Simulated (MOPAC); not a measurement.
**PM6-DH2 run of C3H4F2 (SMILES C/C(F)=C/F)**

Aim: the adiabatic ionisation energy of C3H4F2 at PM6-DH2, from 2 runs. 

The calculation is run with MOPAC 23.2.5.

10 further runs of the same task are left out: 10 set aside as unsound or not needed.

### 1 The structure to begin with

The species is C3H4F2 (9 atoms), meant as a singlet with charge 0. As SMILES, `C/C(F)=C/F`. All atoms were displaced at random from a relaxed shape. The run starts from this shape.

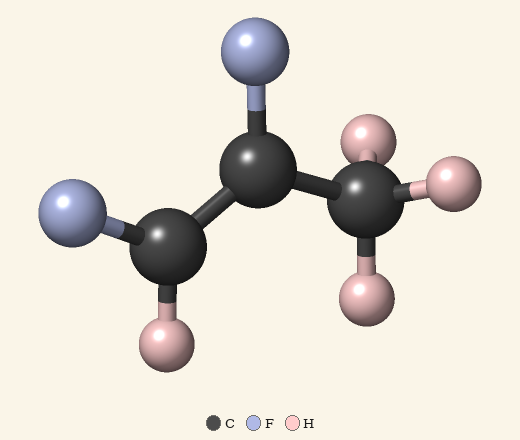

Viewed from a chosen angle; carbon dark grey, fluorine light blue, hydrogen pink.

### 2 A structure relaxation at PM6-DH2

job.mop reads:

```
PM6-DH2 CYCLES=300 PRECISE DISP GNORM=0.02 BONDS AUX(PRECISION=6) T=10M THREADS=1

CC(F)=CF
C      0.765728    -0.538272     0.658768
C      0.118276     0.315902    -0.355106
F      0.977963     0.953277    -1.139626
C     -1.180847     0.433711    -0.544494
F     -1.703908     1.223850    -1.488900
H      1.411592    -1.285359     0.204209
H      1.397034     0.064474     1.334565
H      0.033166    -1.068029     1.307747
H     -1.925082    -0.068070     0.076678
```

On the command line:

```bash
$ mopac job.mop
```

job.out (excerpt; [...] marks lines left out):

```text
MOPAC v23.2.5
PM6-DH2 CALCULATION RESULTS
[...]
 *  GNORM      - EXIT WHEN GRADIENT NORM DROPS BELOW 0.020
[...]
           Empirical Formula: C3 H4 F2  =     9 atoms
      MOLECULAR POINT GROUP   :   Cs
[...]
 CYCLE:     1 TIME:   0.004 TIME LEFT: 10.00M  GRAD.:   123.928 HEAT: -87.32315
[...]
 CYCLE:    24 TIME:   0.000 TIME LEFT: 10.00M  GRAD.:     0.016 HEAT: -88.57015
[...]
     SCF FIELD WAS ACHIEVED
[...]
                              SUM =        -88.57015 KCAL/MOL = FINAL HEAT OF FORMATION
          TOTAL ENERGY            =      -1363.64255 EV
          ELECTRONIC ENERGY       =      -3627.64121 EV
          CORE-CORE REPULSION     =       2263.99866 EV
          COSMO AREA              =        106.31 SQUARE ANGSTROMS
          COSMO VOLUME            =         89.92 CUBIC ANGSTROMS
          GRADIENT NORM           =          0.01629          =       0.00543 PER ATOM
          IONIZATION POTENTIAL    =         10.232264 EV
          HOMO LUMO ENERGIES (EV) =        -10.232  0.537
          NO. OF FILLED LEVELS    =         15
          MOLECULAR WEIGHT        =         78.0614         POINT GROUP:  Cs
[...]
                             CARTESIAN COORDINATES
   1    C        0.785185489    -0.539804018     0.670027245
   2    C        0.111202993     0.297704803    -0.351048923
   3    F        0.960176085     0.961167193    -1.143731868
   4    C       -1.208435028     0.434805757    -0.532144844
   5    F       -1.678489430     1.229313779    -1.498197817
   6    H        1.438987148    -1.298484546     0.207152406
   7    H        1.425184114     0.065223128     1.334616037
   8    H        0.070728405    -1.076537318     1.310420580
   9    H       -1.998839404    -0.040835222     0.033699973
           Empirical Formula: C3 H4 F2  =     9 atoms
      MOLECULAR POINT GROUP   :   Cs
[...]
              NET ATOMIC CHARGES AND DIPOLE CONTRIBUTIONS
  ATOM NO.   TYPE          CHARGE      No. of ELECS.   s-Pop       p-Pop
    1          C          -0.506525        4.5065     1.08163     3.42489
    2          C           0.182107        3.8179     1.11024     2.70766
    3          F          -0.143735        7.1437     1.96964     5.17410
    4          C          -0.137101        4.1371     1.13756     2.99954
    5          F          -0.117659        7.1177     1.96936     5.14830
    6          H           0.185412        0.8146     0.81459
    7          H           0.185415        0.8146     0.81459
    8          H           0.175958        0.8240     0.82404
    9          H           0.176128        0.8239     0.82387
 DIPOLE           X         Y         Z       TOTAL
 POINT-CHG.     0.188    -2.114     2.559     3.324
 HYBRID         0.132     0.281    -0.338     0.459
 SUM            0.320    -1.833     2.221     2.897
[...]
 * JOB ENDED NORMALLY *
[...]
```

Wall time 0.1 s (1 thread of Arm Neoverse N1, shared host).

Steps, from the record of the run:

```
step  energy from the first frame kept (eV)  largest force (eV/Å)
   0                                 0.0000                4.0175
   1                                -0.0229                1.0445
   2                                -0.0373                0.3667
   3                                -0.0422                0.2776
   4                                -0.0448                0.3510
   5                                -0.0456                0.3292
   6                                -0.0486                0.2212
   7                                -0.0494                0.1118
   8                                -0.0500                0.1133
   9                                -0.0508                0.0660
  10                                -0.0517                0.0870
  11                                -0.0525                0.1166
  12                                -0.0532                0.0873
  13                                -0.0536                0.0524
  14                                -0.0538                0.0417
  15                                -0.0540                0.0539
  16                                -0.0540                0.0299
  17                                -0.0541                0.0083
  18                                -0.0541                0.0062
  19                                -0.0541                0.0025
  20                                -0.0541                0.0015
  21                                -0.0541                0.0009
  22                                -0.0541                0.0007
  23                                -0.0541                0.0003
```

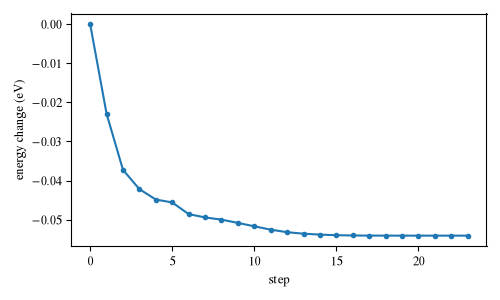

Energy along the run.

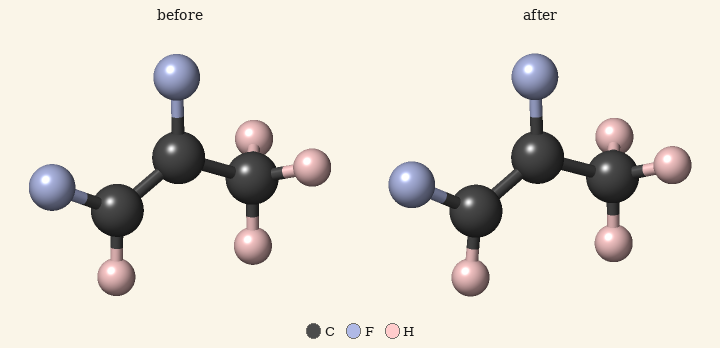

Before and after, at one scale.

After the run. Bond lengths: C1–C2 1.483 Å, C2–F3 1.338 Å, C2–C4 1.339 Å, C4–F5 1.336 Å, C1–H6 1.103 Å, C1–H7 1.103 Å, C1–H8 1.099 Å, C4–H9 1.082 Å. Some angles: C1–C2–F3 113.6°, C1–C2–C4 126.8°, F3–C2–C4 119.6°, C2–C4–F5 120.4°, C2–C1–H6 111.6°, C2–C1–H7 111.6°, C2–C1–H8 112.4°, C2–C4–H9 127.2°, F5–C4–H9 112.5°, H6–C1–H7 106.6°.

### 3 The doublet cation: a structure relaxation at PM6-DH2

run.mop reads:

```
pm6-dh2 cycles=300 uhf disp gnorm=0.05 charge=1 aux(precision=9) threads=1
C3H4F2, PM6-DH2

C      0.785185 1    -0.539804 1     0.670027 1
C      0.111203 1     0.297705 1    -0.351049 1
F      0.960176 1     0.961167 1    -1.143732 1
C     -1.208435 1     0.434806 1    -0.532145 1
F     -1.678489 1     1.229314 1    -1.498198 1
H      1.438987 1    -1.298485 1     0.207152 1
H      1.425184 1     0.065223 1     1.334616 1
H      0.070728 1    -1.076537 1     1.310421 1
H     -1.998839 1    -0.040835 1     0.033700 1
```

On the command line:

```bash
$ mopac run.mop
```

run.out:

```text
MOPAC v23.2.5
PM6-DH2 CALCULATION RESULTS

 *  PM6-DH2    - CORRECT DISPERSION AND HYDROGEN BOND TERMS USING PM6-DH2
 *  UHF        - UNRESTRICTED HARTREE-FOCK CALCULATION
 *
 *
 *
 *                 CHARGE ON SYSTEM = +1
 *
 *
 *
 *  THREADS=1  - MULTI-THREADING NOT USED
 *  CYCLES=    - DO A MAXIMUM OF 300 STEPS
 *  GNORM      - EXIT WHEN GRADIENT NORM DROPS BELOW 0.050
 *  AUX        - OUTPUT AUXILIARY INFORMATION
 *  DISP       - PRINT DISPERSION AND HYDROGEN BOND ENERGIES
pm6-dh2 cycles=300 uhf disp gnorm=0.05 charge=1 aux(precision=9) threads=1
 C3H4F2, PM6-DH2

   ATOM   CHEMICAL          X               Y               Z
  NUMBER   SYMBOL      (ANGSTROMS)     (ANGSTROMS)     (ANGSTROMS)

     1       C          0.78518500  *  -0.53980400  *   0.67002700  *
     2       C          0.11120300  *   0.29770500  *  -0.35104900  *
     3       F          0.96017600  *   0.96116700  *  -1.14373200  *
     4       C         -1.20843500  *   0.43480600  *  -0.53214500  *
     5       F         -1.67848900  *   1.22931400  *  -1.49819800  *
     6       H          1.43898700  *  -1.29848500  *   0.20715200  *
     7       H          1.42518400  *   0.06522300  *   1.33461600  *
     8       H          0.07072800  *  -1.07653700  *   1.31042100  *
     9       H         -1.99883900  *  -0.04083500  *   0.03370000  *

          CARTESIAN COORDINATES

    NO.       ATOM           X           Y           Z

     1         C          0.7852     -0.5398      0.6700
     2         C          0.1112      0.2977     -0.3510
     3         F          0.9602      0.9612     -1.1437
     4         C         -1.2084      0.4348     -0.5321
     5         F         -1.6785      1.2293     -1.4982
     6         H          1.4390     -1.2985      0.2072
     7         H          1.4252      0.0652      1.3346
     8         H          0.0707     -1.0765      1.3104
     9         H         -1.9988     -0.0408      0.0337

           Empirical Formula: C3 H4 F2  =     9 atoms

      MOLECULAR POINT GROUP   :   Cs

          UHF CALCULATION, NO. OF ALPHA ELECTRONS =   15
                           NO. OF BETA  ELECTRONS =   14

          Geometry optimization using EF

          DIAGONAL MATRIX USED AS START HESSIAN

 CYCLE:     1 TIME:   0.004 TIME LEFT:  2.00D  GRAD.:   215.492 HEAT:  138.9704
 CYCLE:     2 TIME:   0.004 TIME LEFT:  2.00D  GRAD.:    81.114 HEAT:  132.3602
 CYCLE:     3 TIME:   0.004 TIME LEFT:  2.00D  GRAD.:    55.835 HEAT:  131.6086
 CYCLE:     4 TIME:   0.004 TIME LEFT:  2.00D  GRAD.:    47.193 HEAT:  131.2392
 CYCLE:     5 TIME:   0.004 TIME LEFT:  2.00D  GRAD.:    20.431 HEAT:  130.7987
 CYCLE:     6 TIME:   0.008 TIME LEFT:  2.00D  GRAD.:    10.157 HEAT:  130.6856
 CYCLE:     7 TIME:   0.004 TIME LEFT:  2.00D  GRAD.:     6.767 HEAT:  130.6523
 CYCLE:     8 TIME:   0.000 TIME LEFT:  2.00D  GRAD.:     7.202 HEAT:  130.6217
 CYCLE:     9 TIME:   0.004 TIME LEFT:  2.00D  GRAD.:     4.794 HEAT:  130.5833
 CYCLE:    10 TIME:   0.000 TIME LEFT:  2.00D  GRAD.:     2.527 HEAT:  130.5620
 CYCLE:    11 TIME:   0.004 TIME LEFT:  2.00D  GRAD.:     1.403 HEAT:  130.5557
 CYCLE:    12 TIME:   0.000 TIME LEFT:  2.00D  GRAD.:     0.992 HEAT:  130.5515
 CYCLE:    13 TIME:   0.004 TIME LEFT:  2.00D  GRAD.:     0.855 HEAT:  130.5501
 CYCLE:    14 TIME:   0.000 TIME LEFT:  2.00D  GRAD.:     0.789 HEAT:  130.5492
 CYCLE:    15 TIME:   0.004 TIME LEFT:  2.00D  GRAD.:     0.594 HEAT:  130.5485
 CYCLE:    16 TIME:   0.000 TIME LEFT:  2.00D  GRAD.:     0.621 HEAT:  130.5477
 CYCLE:    17 TIME:   0.004 TIME LEFT:  2.00D  GRAD.:     0.672 HEAT:  130.5467
 CYCLE:    18 TIME:   0.004 TIME LEFT:  2.00D  GRAD.:     0.501 HEAT:  130.5460
 CYCLE:    19 TIME:   0.000 TIME LEFT:  2.00D  GRAD.:     0.295 HEAT:  130.5457
 CYCLE:    20 TIME:   0.004 TIME LEFT:  2.00D  GRAD.:     0.238 HEAT:  130.5455
 CYCLE:    21 TIME:   0.000 TIME LEFT:  2.00D  GRAD.:     0.194 HEAT:  130.5454
 CYCLE:    22 TIME:   0.004 TIME LEFT:  2.00D  GRAD.:     0.097 HEAT:  130.5453
 CYCLE:    23 TIME:   0.000 TIME LEFT:  2.00D  GRAD.:     0.070 HEAT:  130.5453
 CYCLE:    24 TIME:   0.004 TIME LEFT:  2.00D  GRAD.:     0.056 HEAT:  130.5453
 CYCLE:    25 TIME:   0.000 TIME LEFT:  2.00D  GRAD.:     0.045 HEAT:  130.5453

     GRADIENT =  0.04535 IS LESS THAN CUTOFF =  0.05000

 -------------------------------------------------------------------------------
 pm6-dh2 cycles=300 uhf disp gnorm=0.05 charge=1 aux(precision=9) threads=1
 C3H4F2, PM6-DH2

     GEOMETRY OPTIMISED USING EIGENVECTOR FOLLOWING (EF).
     SCF FIELD WAS ACHIEVED

                              PM6-DH2 CALCULATION

          FINAL HEAT OF FORMATION =        130.54533 KCAL/MOL =     546.20164 KJ/MOL

          TOTAL ENERGY            =     -31227.21639 KCAL/MOL = ELECTRONIC ENERGY + CORE-CORE REPULSION
          ENERGY OF ATOMS         =      31358.07741 KCAL/MOL
                              SUM =        130.86102 KCAL/MOL
          DISPERSION ENERGY       =         -0.31569 KCAL/MOL
                              SUM =        130.54533 KCAL/MOL = FINAL HEAT OF FORMATION

          TOTAL ENERGY            =      -1354.14027 EV
          ELECTRONIC ENERGY       =      -3613.86683 EV
          CORE-CORE REPULSION     =       2259.72656 EV
          COSMO AREA              =        106.65 SQUARE ANGSTROMS
          COSMO VOLUME            =         90.47 CUBIC ANGSTROMS

          GRADIENT NORM           =          0.04535          =       0.01512 PER ATOM
          IONIZATION POTENTIAL    =         16.912178 EV
          ALPHA SOMO LUMO (EV)    =        -16.912 -7.307
          BETA  SOMO LUMO (EV)    =        -19.569 -8.748
          NO. OF ALPHA ELECTRONS  =         15
          NO. OF BETA  ELECTRONS  =         14
          MOLECULAR WEIGHT        =         78.0614         POINT GROUP:  Cs

          MOLECULAR DIMENSIONS (Angstroms)

            Atom       Atom       Distance
            H     6    F     5     4.40710
            H     9    F     3     3.19242
            H     7    F     5     1.68323

          SCF CALCULATIONS        =         31

          WALL-CLOCK TIME         =      0.082 SECONDS
          COMPUTATION TIME        =      0.082 SECONDS

   ATOM   CHEMICAL          X               Y               Z
  NUMBER   SYMBOL      (ANGSTROMS)     (ANGSTROMS)     (ANGSTROMS)

     1       C          0.76725965  *  -0.53013514  *   0.65858765  *
     2       C          0.16288332  *   0.29556480  *  -0.34810879  *
     3       F          0.95115282  *   0.96144983  *  -1.14501157  *
     4       C         -1.25361671  *   0.44750588  *  -0.54854344  *
     5       F         -1.67358154  *   1.22824891  *  -1.49565904  *
     6       H          1.48516479  *  -1.30088657  *   0.25029390  *
     7       H          1.47078256  *   0.02521818  *   1.34628220  *
     8       H          0.07376998  *  -1.08782359  *   1.32409121  *
     9       H         -2.03634250  *  -0.05357632  *   0.04570234  *

                             CARTESIAN COORDINATES

   1    C        0.767259648    -0.530135136     0.658587651
   2    C        0.162883316     0.295564801    -0.348108789
   3    F        0.951152821     0.961449830    -1.145011568
   4    C       -1.253616710     0.447505877    -0.548543443
   5    F       -1.673581535     1.228248914    -1.495659037
   6    H        1.485164790    -1.300886573     0.250293899
   7    H        1.470782559     0.025218182     1.346282198
   8    H        0.073769982    -1.087823592     1.324091213
   9    H       -2.036342504    -0.053576319     0.045702342

           Empirical Formula: C3 H4 F2  =     9 atoms

      MOLECULAR POINT GROUP   :   Cs

          ALPHA EIGENVALUES
 -49.48346 -49.27835 -34.84093 -31.25169 -27.41205 -24.63072 -24.15361 -23.88918
 -23.17301 -22.98610 -21.25265 -20.31863 -20.22526 -19.64279 -16.91218  -7.30721
  -4.30028  -3.81904  -3.22757  -2.61187  -1.40831  -0.97486  -0.67776   0.26145

           BETA EIGENVALUES
 -49.41458 -49.15585 -34.62893 -31.01962 -27.29225 -24.58774 -24.03912 -23.58669
 -23.21324 -22.80636 -21.20101 -20.26999 -19.84636 -19.56907  -8.74773  -5.77208
  -4.19320  -3.68338  -3.06427  -2.43537  -1.27516  -0.89745  -0.65041   0.28351

              NET ATOMIC CHARGES AND DIPOLE CONTRIBUTIONS

  ATOM NO.   TYPE          CHARGE      No. of ELECS.   s-Pop       p-Pop
    1          C          -0.634342        4.6343     1.09538     3.53896
    2          C           0.476649        3.5234     1.17188     2.35147
    3          F          -0.015769        7.0158     1.96922     5.04655
    4          C           0.085081        3.9149     1.21476     2.70016
    5          F           0.022400        6.9776     1.96817     5.00943
    6          H           0.288001        0.7120     0.71200
    7          H           0.288054        0.7119     0.71195
    8          H           0.250271        0.7497     0.74973
    9          H           0.239654        0.7603     0.76035
 DIPOLE           X         Y         Z       TOTAL
 POINT-CHG.     0.127    -3.167     3.830     4.972
 HYBRID         0.186     0.341    -0.410     0.565
 SUM            0.313    -2.826     3.420     4.448

          ATOMIC ORBITAL ELECTRON POPULATIONS

     Atom    s        px        py        pz
    1  C   1.09538   1.22904   1.17543   1.13449
    2  C   1.17188   0.89011   0.70076   0.76060
    3  F   1.96922   1.68361   1.71938   1.64356
    4  C   1.21476   0.98891   0.83950   0.87175
    5  F   1.96817   1.88712   1.62503   1.49727
    6  H   0.71200
    7  H   0.71195
    8  H   0.74973
    9  H   0.76035

                    (SZ)    =    0.500000
                    (S**2)  =    0.751828

          ATOMIC ORBITAL SPIN POPULATIONS

    Atom   Total    s     px     py     pz
         Atomic
    1  C  0.0131 -0.002 -0.005  0.013  0.007
    2  C  0.2573  0.001 -0.003  0.152  0.106
    3  F  0.0262  0.000 -0.004  0.019  0.011
    4  C  0.6302  0.013  0.016  0.352  0.249
    5  F  0.0503  0.001 -0.002  0.034  0.017
    6  H  0.0209  0.021
    7  H  0.0209  0.021
    8  H -0.0003 -0.000
    9  H -0.0187 -0.019

 *                    *
 * JOB ENDED NORMALLY *
 *                    *

 TOTAL JOB TIME:             0.08 SECONDS

 == MOPAC DONE ==
```

It took 0.1 s on 1 thread of Arm Neoverse N1, shared host.

Steps, from the record of the run:

| step | energy from the first frame kept (eV) | largest force (eV/Å) |
| --- | --- | --- |
| 0 | 0.0000 | 6.7029 |
| 1 | -0.2866 | 2.2562 |
| 2 | -0.3192 | 1.4702 |
| 3 | -0.3353 | 1.3900 |
| 4 | -0.3544 | 0.5092 |
| 5 | -0.3593 | 0.2335 |
| 6 | -0.3607 | 0.1532 |
| 7 | -0.3620 | 0.2347 |
| 8 | -0.3637 | 0.1188 |
| 9 | -0.3646 | 0.0565 |
| 10 | -0.3649 | 0.0278 |
| 11 | -0.3651 | 0.0271 |
| 12 | -0.3651 | 0.0209 |
| 13 | -0.3652 | 0.0209 |
| 14 | -0.3652 | 0.0148 |
| 15 | -0.3652 | 0.0133 |
| 16 | -0.3653 | 0.0146 |
| 17 | -0.3653 | 0.0099 |
| 18 | -0.3653 | 0.0061 |
| 19 | -0.3653 | 0.0054 |
| 20 | -0.3653 | 0.0046 |
| 21 | -0.3653 | 0.0018 |
| 22 | -0.3653 | 0.0016 |
| 23 | -0.3653 | 0.0017 |
| 24 | -0.3653 | 0.0013 |

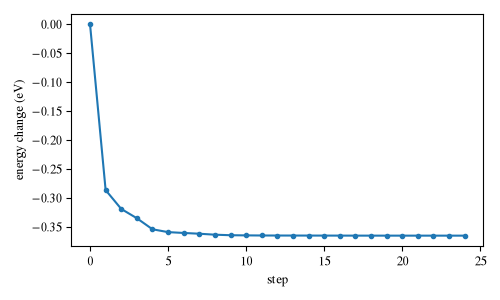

Energy along the run.

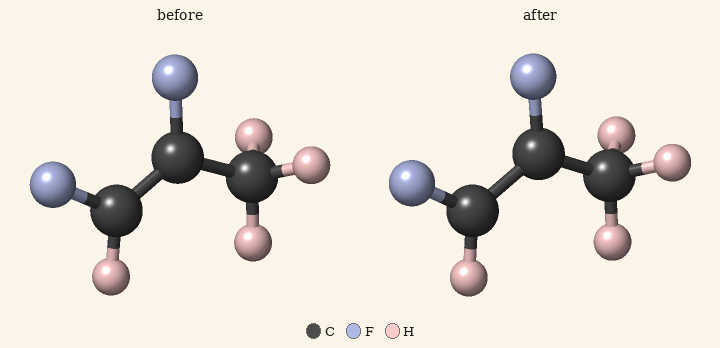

Before and after, at one scale.

After the run. Bond lengths: C1–C2 1.435 Å, C2–F3 1.304 Å, C2–C4 1.439 Å, C4–F5 1.297 Å, C1–H6 1.130 Å, C1–H7 1.130 Å, C1–H8 1.111 Å, C4–H9 1.103 Å. Some angles: C1–C2–F3 117.9°, C1–C2–C4 125.0°, F3–C2–C4 117.1°, C2–C4–F5 118.9°, C2–C1–H6 114.0°, C2–C1–H7 114.0°, C2–C1–H8 116.5°, C2–C4–H9 125.1°, F5–C4–H9 115.9°, H6–C1–H7 99.2°.

### 4 Summary of results

Level: PM6-DH2.

```
                                                               quantity           value
                                run 1, PM6-DH2: total energy at the end    -50.11294 Eh
                                          run 1, PM6-DH2: dipole moment          2.90 D
                                            run 1, PM6-DH2: HOMO energy       -10.23 eV
                                            run 1, PM6-DH2: LUMO energy         0.54 eV
                                          run 1, PM6-DH2: HOMO–LUMO gap        10.77 eV
                                      run 1, PM6-DH2: dispersion energy    -1.27 kJ/mol
                                      run 1, PM6-DH2: heat of formation  -88.6 kcal/mol
                                doublet cation: total energy at the end    -49.76374 Eh
                             doublet cation: HOMO energy (over α and β)       -16.91 eV
                             doublet cation: LUMO energy (over α and β)        -8.75 eV
                                      doublet cation: dispersion energy    -1.32 kJ/mol
                                      doublet cation: heat of formation  130.5 kcal/mol
                                                   doublet cation: ⟨S²⟩           0.752
adiabatic ionisation energy (to the doublet cation, no zero-point term)        9.502 eV
```

The adiabatic ionisation energy (to the doublet cation, no zero-point term) is 9.50 eV (219 kcal/mol). The optimisation (run 1, PM6-DH2) took 23 steps and changed the energy by -0.054 eV. The optimisation (doublet cation) took 24 steps and changed the energy by -0.365 eV.
